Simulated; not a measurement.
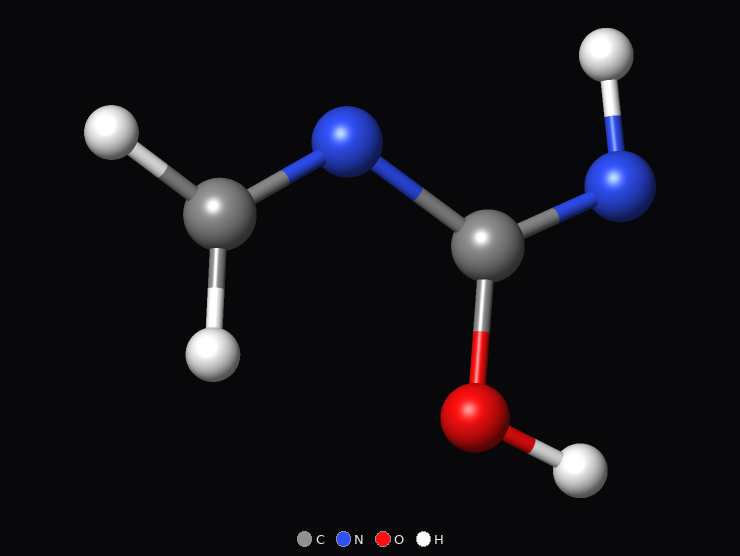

The picture shows the input geometry.

Input:

```yaml
crystal:
  periodic: [false, false, false]
  atoms:
    - {symbol: C, position_ang: [0.202319, 1.255164, -0.979304]}
    - {symbol: N, position_ang: [0.227141, -0.007977, -0.903636]}
    - {symbol: C, position_ang: [-0.049072, -0.613524, 0.331983]}
    - {symbol: N, position_ang: [-0.057165, -1.863436, 0.507780]}
    - {symbol: O, position_ang: [-0.312815, 0.223002, 1.351874]}
    - {symbol: H, position_ang: [-0.023007, 1.908212, -0.133864]}
    - {symbol: H, position_ang: [0.417776, 1.714834, -1.942382]}
    - {symbol: H, position_ang: [0.163199, -2.325220, -0.369559]}
    - {symbol: H, position_ang: [-0.479775, -0.337354, 2.119909]}
basis:
  gaussian: {orbitals: def2-SVP}
hamiltonian: {xc: {name: PBE}}
md: {timestep: 0.5 fs, n_steps: 30, ensemble: nvt_nose_hoover, temperature: 1500, initial_velocities: maxwell_boltzmann, seed: 289}
```

It was started with:

```sh
dft run in.yaml --threads 2 --pin off --events-out ev --progress --plain --max-ram 4352MiB
```

Output (its end):

```
mean field -7151.02436477 eV, -262.7952982670 hartree, gradient 1.1e-5 eV, S^2 0.000000; 1 other end points of the search recorded, 0 dependent functions left out
the calculation of the forces begins
reference -7151.02439416 eV, -262.7952993468 hartree; 19, 19 occupied and 71, 71 virtual orbitals, 1035 factors
md step    30: t =    15.00 fs  T =   780.0 K  F+E_penalty+E_count = -7151.02436477 eV  E_kin = 0.705774 eV  conserved = -7150.32391399 eV  (52 SCF iters)
Total energy: -7151.02439416 eV, -262.7952993468 hartree
Atom 0 at     0.167531     1.306521    -1.142712 Å, force     0.562862    -2.303496    -0.988079 eV/Å
Atom 1 at     0.286152     0.051891    -0.810397 Å, force     0.093690     0.392605    -0.830074 eV/Å
Atom 2 at     0.001443    -0.655698     0.392099 Å, force    -0.683811     2.816234    -0.494383 eV/Å
Atom 3 at    -0.077784    -1.920940     0.440304 Å, force    -0.898004    -1.377879    -1.027980 eV/Å
Atom 4 at    -0.313240     0.221472     1.461582 Å, force     0.916006    -1.159271    -1.523924 eV/Å
Atom 5 at    -0.176016     2.105018    -0.458690 Å, force    -0.046186     0.343845    -0.025556 eV/Å
Atom 6 at     0.437118     1.475339    -2.287492 Å, force    -0.507126     0.356784     2.079292 eV/Å
Atom 7 at    -0.136018    -2.398571    -0.552486 Å, force     0.786059     1.398255     2.087875 eV/Å
Atom 8 at    -0.761038    -0.339301     2.104280 Å, force    -0.223491    -0.467077     0.722829 eV/Å
Dipole moment:    -0.185822     0.253049    -0.099360 e Å
```

The run converged.

Timing: the run behind this (9 atoms in its input) took 42 s of wall time on 2 threads of Arm Neoverse V1. The host was shared, and the program was a development build.
